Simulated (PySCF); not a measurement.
Run report: C₄H₉BClN, NMR shielding calculation

C₄H₉BClN, computed with GIAO BHandHLYP/pcSseg-1 NMR shielding, non-relativistic, gas phase (PySCF 2.14.0).

The geometry comes from this level: GFN2-xTB. Figures and captions count atoms from 1; the log counts them from 0 in places.

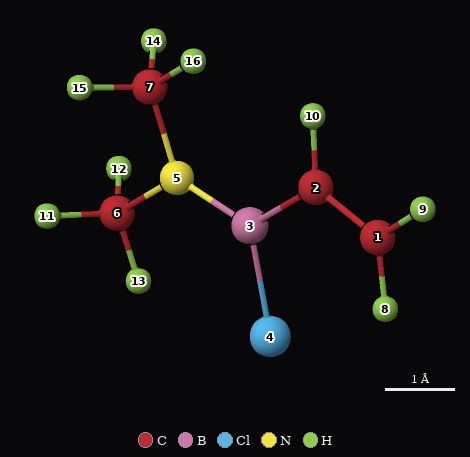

Figure 1. The input geometry (ball-and-stick view, seen at a tilt; atoms are numbered from 1 in the order of the input).

Input
```
{"job": {"kind": "nmr", "xc": "BHandHLYP", "basis": "pcSseg-1", "pop": false}, "charge": 0, "multiplicity": 1}
C      2.841436     0.038109    -0.846324
C      1.789834    -0.095228    -0.043876
B      0.339314     0.347207    -0.419695
Cl     0.146469     1.288960    -1.885638
N     -0.798683     0.052718     0.323931
C     -2.136768     0.490975    -0.017590
C     -0.811884    -0.739546     1.534420
H      2.745267     0.463398    -1.832501
H      3.834581    -0.270391    -0.559425
H      1.973857    -0.531388     0.931766
H     -2.786137    -0.373633    -0.181788
H     -2.555019     1.086509     0.798740
H     -2.115478     1.093786    -0.920769
H     -1.191791    -0.144657     2.370265
H     -1.466905    -1.606318     1.406872
H      0.184310    -1.091557     1.778503
```

The first line tells a small driver script what to run in PySCF; the rest is the geometry in Å.

Run as:
```bash
OMP_NUM_THREADS=1 python <driver script> task.json out
```

Log
```
coarse grid: 13696 points
cycle   1  E = -697.4470425735  dE =  9.663e-01  |g| = 3.244e-01  |ddm| = 3.338e+00
cycle   2  E = -697.4731605720  dE = -2.612e-02  |g| = 1.752e-01  |ddm| = 4.896e-01
cycle   3  E = -697.4801874172  dE = -7.027e-03  |g| = 4.112e-02  |ddm| = 1.826e-01
cycle   4  E = -697.4805601795  dE = -3.728e-04  |g| = 1.183e-02  |ddm| = 3.618e-02
cycle   5  E = -697.4805889420  dE = -2.876e-05  |g| = 4.824e-03  |ddm| = 1.236e-02
cycle   6  E = -697.4805940075  dE = -5.066e-06  |g| = 9.591e-04  |ddm| = 4.059e-03
final grid: 127128 points
cycle   7  E = -697.5114191365  dE = -1.944e-05  |g| = 3.487e-03  |ddm| = 1.507e-02
cycle   8  E = -697.5114201508  dE = -1.014e-06  |g| = 2.877e-03  |ddm| = 4.528e-03
cycle   9  E = -697.5114221731  dE = -2.022e-06  |g| = 2.461e-04  |ddm| = 2.119e-03
cycle  10  E = -697.5114221825  dE = -9.457e-09  |g| = 1.526e-04  |ddm| = 2.515e-04
cycle  11  E = -697.5114221878  dE = -5.283e-09  |g| = 1.206e-05  |ddm| = 1.091e-04
cycle  12  E = -697.5114221879  dE = -4.184e-11  |g| = 3.333e-06  |ddm| = 1.649e-05
```

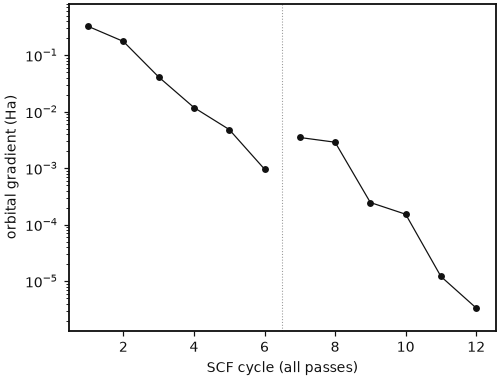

Figure 2. Convergence of the self-consistent field: orbital gradient against the SCF cycle. The dotted line marks the change from a coarse to the final integration grid. The first 6 cycles use a coarse grid, the final grid takes over at cycle 7, and the field converges after 12 cycles in all.

```
converged SCF energy = -697.5114221879

GIAO shielding tensors (ppm)
atom      isotropic    diamagn.    paramagn.     s11        s22        s33       span
  0 C       37.376     252.868    -215.492    -96.630     42.176    166.582    263.212
  1 C       47.483     259.888    -212.405    -80.215     44.940    177.724    257.939
  2 B       69.134     193.744    -124.611     40.521     75.189     91.690     51.169
  3 Cl     900.982    1151.576    -250.594    720.875    941.519   1040.553    319.677
  4 N      158.290     325.584    -167.294     56.860    197.932    220.078    163.218
  5 C      145.078     243.037     -97.959    126.171    127.372    181.692     55.522
  6 C      146.647     244.471     -97.824    124.981    131.895    183.064     58.083
  7 H       25.249      31.859      -6.609     21.508     23.359     30.882      9.374
  8 H       25.463      28.771      -3.308     22.588     24.698     29.102      6.513
  9 H       25.367      33.369      -8.002     22.566     23.329     30.205      7.639
 10 H       29.373      29.047       0.326     25.597     26.649     35.872     10.275
 11 H       29.389      28.803       0.585     25.498     26.744     35.925     10.427
 12 H       27.440      29.969      -2.529     20.681     30.417     31.221     10.541
 13 H       29.195      29.540      -0.344     25.180     26.631     35.774     10.594
 14 H       29.243      29.750      -0.507     25.196     26.793     35.742     10.546
 15 H       28.157      31.439      -3.282     22.466     28.659     33.345     10.879
```

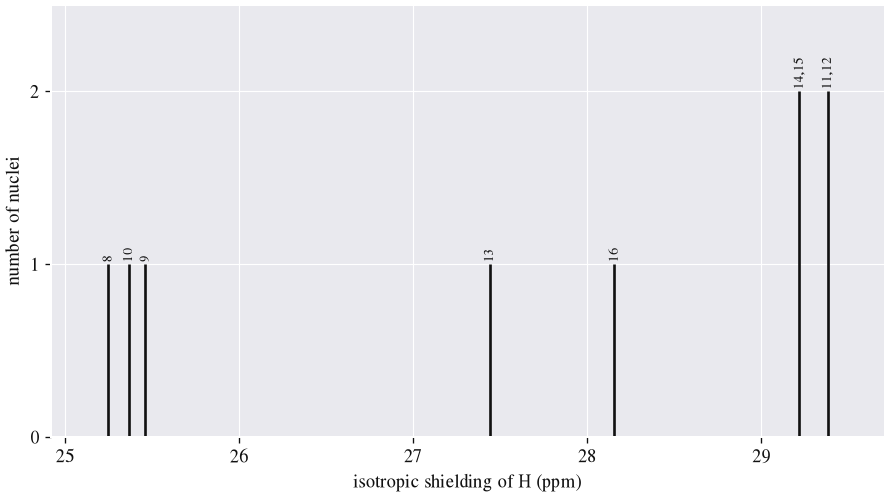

Figure 3. Isotropic shieldings of the hydrogen nuclei in this fixed geometry, labelled by atom number; shielding grows to the right, so chemical shift grows to the left. The least shielded is H8 (25.2 ppm), the most shielded H12 (29.4 ppm).

Summary

```json
{"quantity": "outcome", "value": "converged"}
{"quantity": "total energy", "value": "−697.511422 hartree"}
{"quantity": "HOMO", "value": "−8.24 eV"}
{"quantity": "LUMO", "value": "0.31 eV"}
{"quantity": "dipole moment", "value": "2.61 D"}
{"quantity": "isotropic shielding, C", "value": "37.4 to 146.6 ppm"}
{"quantity": "isotropic shielding, B", "value": "69.1 ppm"}
{"quantity": "isotropic shielding, Cl", "value": "901.0 ppm"}
{"quantity": "isotropic shielding, N", "value": "158.3 ppm"}
{"quantity": "isotropic shielding, H", "value": "25.2 to 29.4 ppm"}
{"quantity": "hardware", "value": "1 CPU thread, shared host"}
{"quantity": "wall time", "value": "15 s"}
{"quantity": "peak memory", "value": "0.78 GiB"}
```

Hardware: one thread of Arm Neoverse V2. The machine was shared with other jobs.
